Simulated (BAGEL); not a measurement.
**GeH3O (SMILES [O][GeH3]): UHF/def2-TZVP (density fitting with qzvpp-jkfit)**

What is the vertical doublet–quartet gap of GeH3O at UHF/def2-TZVP (density fitting with qzvpp-jkfit)? 

The calculation is run with BAGEL 1.2.2.

3 further runs of the same task are left out: 2 that didn't finish, 1 set aside as unsound or not needed.

## (1) The structure to begin with

GeH3O has 5 atoms, charge 0, and is taken as a doublet. As SMILES, `[O][GeH3]`. The shape is that of a PBE0-D4/def2-TZVP optimisation.

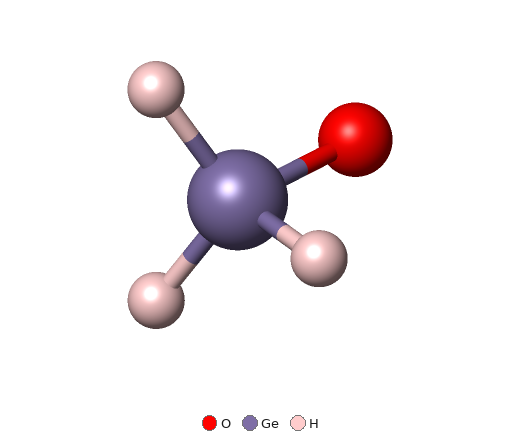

The structure, seen from a chosen angle (oxygen red, germanium purple, hydrogen pink).

## (2) A single-point energy at UHF/def2-TZVP (density fitting with qzvpp-jkfit)

Input file input.json:

```json
{ "bagel": [

{
  "title": "molecule",
  "basis": "def2-tzvp.json",
  "df_basis": "qzvpp-jkfit",
  "angstrom": true,
  "geometry": [
    { "atom": "O", "xyz": [      -1.443900,       0.418600,       0.777300 ] },
    { "atom": "Ge", "xyz": [       0.072300,      -0.056300,      -0.056900 ] },
    { "atom": "H", "xyz": [      -0.162200,      -0.091200,      -1.574700 ] },
    { "atom": "H", "xyz": [       0.548000,      -1.418100,       0.471500 ] },
    { "atom": "H", "xyz": [       1.035700,       1.073400,       0.341400 ] }
  ]
},

{ "title": "uhf", "nopen": 1 },

{ "title": "print", "file": "orbitals.molden", "orbitals": true }

]}
```

The basis set def2-TZVP is read from a file made from the Basis Set Exchange's data (not shown).

On the command line:

```sh
$ BAGEL_NUM_THREADS=1 BAGEL input.json > input.out
```

The program printed (excerpt; [...] marks lines left out):

```text
* using 1 threads per process

  ===============================================================
  ===============================================================

  *** Geometry ***

  { "atom" : "O", "xyz" : [     -2.728576,      0.791039,      1.468884 ] },
  { "atom" : "Ge", "xyz" : [      0.136627,     -0.106392,     -0.107525 ] },
  { "atom" : "H", "xyz" : [     -0.306514,     -0.172343,     -2.975752 ] },
  { "atom" : "H", "xyz" : [      1.035570,     -2.679821,      0.891006 ] },
  { "atom" : "H", "xyz" : [      1.957189,      2.028432,      0.645152 ] },

  Number of auxiliary basis functions:      397

  Since a DF basis is specified, we compute 2- and 3-index integrals:
    o Being stored without compression. Storage requirement is 0.030 GB

  Number of basis functions:       97
  Number of electrons      :       43

    * METHOD: MOLECULE                             0.18

  *** Open-shell HF ***

  === Nuclear Repulsion ===
   113.9098813994

      * DIIS with orbital gradients will be used.

  === UHF iteration (def2-tzvp.json) ===
      0      -2151.35917232          0.06283484           0.13
      1      -2150.91919877          0.09574253           0.13
      2      -2150.65180007          0.10328499           0.13
      3      -2151.90431034          0.01130070           0.13
      4      -2151.95057158          0.00581331           0.14
      5      -2151.96534419          0.00116972           0.13
      6      -2151.96629331          0.00051013           0.13
      7      -2151.96651847          0.00021375           0.13
      8      -2151.96664260          0.00007527           0.13
      9      -2151.96669361          0.00005307           0.13
     10      -2151.96670838          0.00004191           0.13
     11      -2151.96671056          0.00002896           0.13
     12      -2151.96671132          0.00001619           0.13
     13      -2151.96671422          0.00000631           0.13
     14      -2151.96671501          0.00000297           0.13
     15      -2151.96671512          0.00000138           0.13
     16      -2151.96671514          0.00000070           0.13
     17      -2151.96671514          0.00000052           0.13
     18      -2151.96671514          0.00000042           0.13
     19      -2151.96671514          0.00000035           0.13
     20      -2151.96671514          0.00000032           0.13
     21      -2151.96671514          0.00000028           0.13
     22      -2151.96671514          0.00000026           0.13
     23      -2151.96671514          0.00000025           0.13
     24      -2151.96671514          0.00000025           0.13
     25      -2151.96671514          0.00000024           0.13
     26      -2151.96671514          0.00000024           0.13
[... 31 lines of this table left out ...]
     58      -2151.96671515          0.00000002           0.13
     59      -2151.96671515          0.00000002           0.13
     60      -2151.96671515          0.00000002           0.13
     61      -2151.96671515          0.00000002           0.13
     62      -2151.96671515          0.00000002           0.12
     63      -2151.96671515          0.00000002           0.13
     64      -2151.96671515          0.00000002           0.13
     65      -2151.96671515          0.00000002           0.13
     66      -2151.96671515          0.00000001           0.13
     67      -2151.96671515          0.00000001           0.13
     68      -2151.96671515          0.00000001           0.13
     69      -2151.96671515          0.00000001           0.13
     70      -2151.96671515          0.00000001           0.13
    * SCF iteration converged.

    * S^2 (UHF) is 0.7585

    * Permanent dipole moment:
           (   -0.680653,     0.252461,     0.400018) a.u.

    * METHOD: UHF                                  9.29

    * METHOD: PRINT                                0.02

  ===============================================================
```

Run time: 9.9 s. Hardware: 1 thread of Arm Neoverse V2, shared host; peak memory 0.11 GiB.

## (3) The quartet, same level

Input file hf.json:

```json
{ "bagel" : [

{
  "title" : "molecule",
  "basis" : "def2-tzvp.json",
  "df_basis" : "qzvpp-jkfit",
  "angstrom" : "true",
  "geometry" : [
    { "atom" : "O", "xyz" : [      -1.443900,       0.418600,       0.777300 ] },
    { "atom" : "Ge", "xyz" : [       0.072300,      -0.056300,      -0.056900 ] },
    { "atom" : "H", "xyz" : [      -0.162200,      -0.091200,      -1.574700 ] },
    { "atom" : "H", "xyz" : [       0.548000,      -1.418100,       0.471500 ] },
    { "atom" : "H", "xyz" : [       1.035700,       1.073400,       0.341400 ] }
  ]
},

{
  "title" : "uhf",
  "nopen" : 3
},

{
  "title" : "print",
  "file" : "orbitals.molden",
  "orbitals" : "true"
}

]}
```

The basis set def2-TZVP is read from a file made from the Basis Set Exchange's data (not shown).

On the command line:

```sh
$ BAGEL_NUM_THREADS=1 BAGEL hf.json > hf.out
```

The program printed:

```text
* using 1 threads per process

  ===============================================================
  ===============================================================

  *** Geometry ***

  { "atom" : "O", "xyz" : [     -2.728576,      0.791039,      1.468884 ] },
  { "atom" : "Ge", "xyz" : [      0.136627,     -0.106392,     -0.107525 ] },
  { "atom" : "H", "xyz" : [     -0.306514,     -0.172343,     -2.975752 ] },
  { "atom" : "H", "xyz" : [      1.035570,     -2.679821,      0.891006 ] },
  { "atom" : "H", "xyz" : [      1.957189,      2.028432,      0.645152 ] },

  Number of auxiliary basis functions:      397

  Since a DF basis is specified, we compute 2- and 3-index integrals:
    o Being stored without compression. Storage requirement is 0.030 GB

  Number of basis functions:       97
  Number of electrons      :       43

    * METHOD: MOLECULE                             0.17

  *** Open-shell HF ***

  === Nuclear Repulsion ===
   113.9098813994

      * DIIS with orbital gradients will be used.

  === UHF iteration (def2-tzvp.json) ===
      0      -2150.99392673          0.06232682           0.12
      1      -2149.34975229          0.11984866           0.12
      2      -2148.24418399          0.14502864           0.12
      3      -2151.56961919          0.01343384           0.12
      4      -2151.65607675          0.00817120           0.12
      5      -2151.70160574          0.00789263           0.12
      6      -2151.72627391          0.00387294           0.12
      7      -2151.73615919          0.00123714           0.12
      8      -2151.73769321          0.00076665           0.12
      9      -2151.73953820          0.00028965           0.12
     10      -2151.73970671          0.00010584           0.12
     11      -2151.73974004          0.00008176           0.12
     12      -2151.73975779          0.00006572           0.12
     13      -2151.73976803          0.00004813           0.12
     14      -2151.73977202          0.00003731           0.12
     15      -2151.73977525          0.00002686           0.12
     16      -2151.73977780          0.00001472           0.12
     17      -2151.73977846          0.00000872           0.12
     18      -2151.73977876          0.00000534           0.12
     19      -2151.73977894          0.00000294           0.12
     20      -2151.73977899          0.00000159           0.12
     21      -2151.73977899          0.00000106           0.12
     22      -2151.73977899          0.00000063           0.12
     23      -2151.73977900          0.00000048           0.12
     24      -2151.73977900          0.00000034           0.12
     25      -2151.73977900          0.00000019           0.12
     26      -2151.73977900          0.00000012           0.12
     27      -2151.73977900          0.00000008           0.12
     28      -2151.73977900          0.00000005           0.12
     29      -2151.73977900          0.00000003           0.12
     30      -2151.73977900          0.00000002           0.12
     31      -2151.73977900          0.00000001           0.12
    * SCF iteration converged.

    * S^2 (UHF) is 3.7646

    * Permanent dipole moment:
           (    0.840921,    -0.365782,    -0.529020) a.u.

    * METHOD: UHF                                  4.11

    * METHOD: PRINT                                0.02

  ===============================================================
```

It took 4.5 s on 1 thread of Arm Neoverse V2, shared host; peak memory 0.11 GiB.

## (4) Outcome

At UHF/def2-TZVP (density fitting with qzvpp-jkfit):

| quantity | value |
| --- | --- |
| doublet: total energy | -2151.96672 Eh |
| doublet: dipole moment | 2.11 D |
| doublet: ⟨S²⟩ | 0.758 |
| quartet: total energy | -2151.73978 Eh |
| quartet: dipole moment | 2.69 D |
| quartet: ⟨S²⟩ | 3.765 |
| vertical energy of the quartet above the doublet | 6.175 eV |

**Reading.** At this shape the quartet lies 6.18 eV (596 kJ/mol) above the doublet.
